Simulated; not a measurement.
# Transmission over the surface Brillouin zone: Ag(100) / four layers of Al(100) / Ag(100)

Electrons pass Ag(100) / four layers of Al(100) / Ag(100) along the stacking direction (PBE). Each point is one wave vector in the plane, which is kept on the way through; one spin is counted, at −0.02 eV from the Fermi level. The mesh has 16 × 16 points. All parts share one lattice in the plane, so those that would have another are stretched or squeezed there. The atoms stand where they were built, without relaxation.

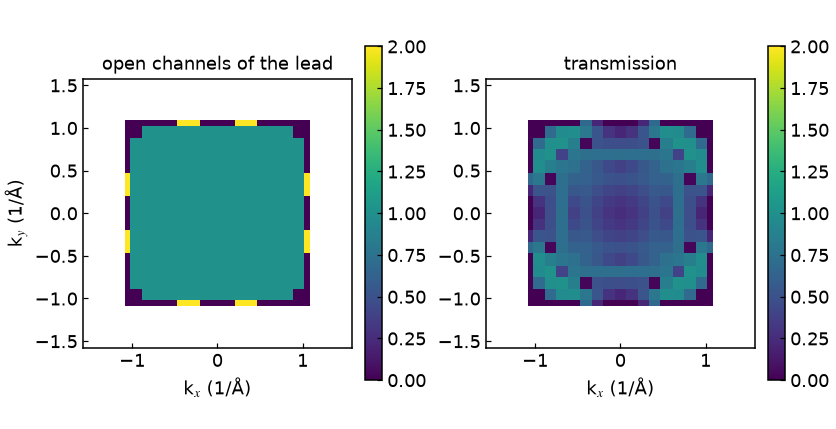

Averaged over the zone the lead offers 0.93 channels a cell and 0.53 passes, 57 %. Over 11 % of the zone the lead has no channel at this energy, so nothing can pass there.

Unless a measurement is named, the values are calculated.

The run (SCF and transmission, PBE, AlAg2, 12 atoms, k-mesh 11×11×1, cutoff 420 eV) took 28 s on 4 threads of Arm Neoverse V1, shared host.
